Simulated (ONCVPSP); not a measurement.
Pseudopotential generation, with input and output: Tm

System: thulium (Tm, Z = 69), core [Kr] 4d10 4f13, reference valence 5s2 5p6 6s2, valence charge 10.
Method: ONCV potential, PBEsol, fully relativistic, made with ONCVPSP 4.0.1.

The input:
```
# ATOM AND REFERENCE CONFIGURATION
# atsym  z   nc   nv     iexc    psfile
  Tm 69.00   10    3  -116133      upf
#
#   n    l    f
    1    0    2.00
    2    0    2.00
    2    1    6.00
    3    0    2.00
    3    1    6.00
    3    2   10.00
    4    0    2.00
    4    1    6.00
    4    2   10.00
    4    3   13.00
    5    0    2.00
    5    1    6.00
    6    0    2.00
#
# PSEUDOPOTENTIAL AND OPTIMIZATION
# lmax
    3
#
#   l,   rc,      ep,       ncon, nbas, qcut
    0    1.60    0.00    3    7    8.20
    1    1.65    0.00    5    9    5.80
    2    1.70    0.04    4    8    5.80
    3    1.75    0.15    3    6    5.50
#
# LOCAL POTENTIAL
# lloc, lpopt,  rc(5),   dvloc0
    4    5    1.15    0.00
#
# VANDERBILT-KLEINMAN-BYLANDER PROJECTORs
# l, nproj, debl
    0    2    1.80
    1    2    2.50
    2    2    3.30
    3    2    3.80
#
# MODEL CORE CHARGE
# icmod, fcfact, rcfact
    0    0.00    0.00
#
# LOG DERIVATIVE ANALYSIS
# epsh1, epsh2, depsh
   -3.00    5.00    0.02
#
# OUTPUT GRID
# rlmax, drl
    6.00    0.01
#
# TEST CONFIGURATIONS
# ncnf
    4
# nvcnf
#   n    l    f
    3
    5    0    2.00
    5    1    6.00
    6    0    1.00
#
    3
    5    0    2.00
    5    1    6.00
    6    0    0.00
#
    3
    5    0    2.00
    5    1    6.00
    6    0    1.50
#
    4
    5    0    2.00
    5    1    6.00
    6    0    1.00
    6    1    1.00
#
```

Hardware: 1 CPU thread, shared host.

Command:
```bash
oncvpspr.x < Tm.dat > Tm.out
```

Log (extracts):
```
ONCVPSP  (Optimized Norm-Conservinng Vanderbilt PSeudopotential)
relativistic version 4.0.1

#   n    l    f        energy (Ha)
    1    0    2.00    -2.1754207D+03
    2    0    2.00    -3.6682018D+02
    2    1    6.00    -3.1364008D+02    -3.4964240D+02
    3    0    2.00    -8.2429828D+01
    3    1    6.00    -6.7272493D+01    -7.4873638D+01
    3    2   10.00    -5.2719743D+01    -5.4381376D+01
    4    0    2.00    -1.6227473D+01
    4    1    6.00    -1.1472053D+01    -1.3190642D+01
    4    2   10.00    -6.1644935D+00    -6.4771033D+00
    4    3   13.00    -9.6052956D-02    -1.4002186D-01
    5    0    2.00    -1.9595290D+00
    5    1    6.00    -9.3001448D-01    -1.1405827D+00
    6    0    2.00    -1.4314200D-01

Reference configufation results
  iterations    39
  all-electron total energy (Ha)   -1.35778753D+04

Begin loop to  construct optimized pseudo wave functions
and semi-local pseudopoentials for all angular momenta

Calculating optimized projector #   1

 for l=   0

    Fraction of norm inside rc  0.825413
    Optimizing pswf for qcut=   8.19 a_B^-1,  ecut=  33.57 Ha
    Residual kinetic energy error=  5.60D-07 Ha
 ERROR pspot:  first pseudo wave function has node,          program will stop
 ERROR pspot: try changing psp parameters for this l
```

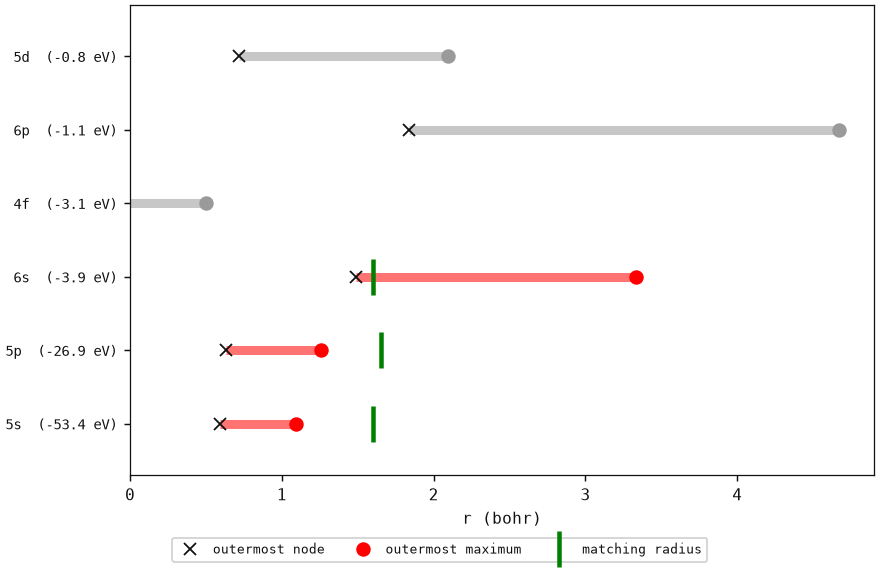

**Figure 1.** Outer shells of the all-electron reference atom: each bar runs from the outermost node (or the nucleus) to the outermost maximum of u(r); the tick is the radius chosen for the pseudo-wave. Shells without a tick have no pseudo-wave of their own. Levels, nodes and maxima are from ld1.x, scalar-relativistic.

- Radii against the shells: 5s: 1.60 bohr, outside the maximum; 5p: 1.65 bohr, outside the maximum; 6s: 1.60 bohr, between node and maximum.

What the run reported:

```
quantity                value
 outcome  ended with an error
```

What went wrong:

The generator stopped with the message “ERROR pspot: first pseudo wave function has node, program will stop”. In words: the optimised pseudo-wave of the first projector has a node, so the radial equation cannot be inverted for a potential. The open f shell is frozen into the core, so the potential fits one valence alone and carries no f magnetism. It was at work on the s channel when it stopped.

Run time: the ONCVPSP run behind this lasted 0.47 s of wall time on one thread (processor not recorded).
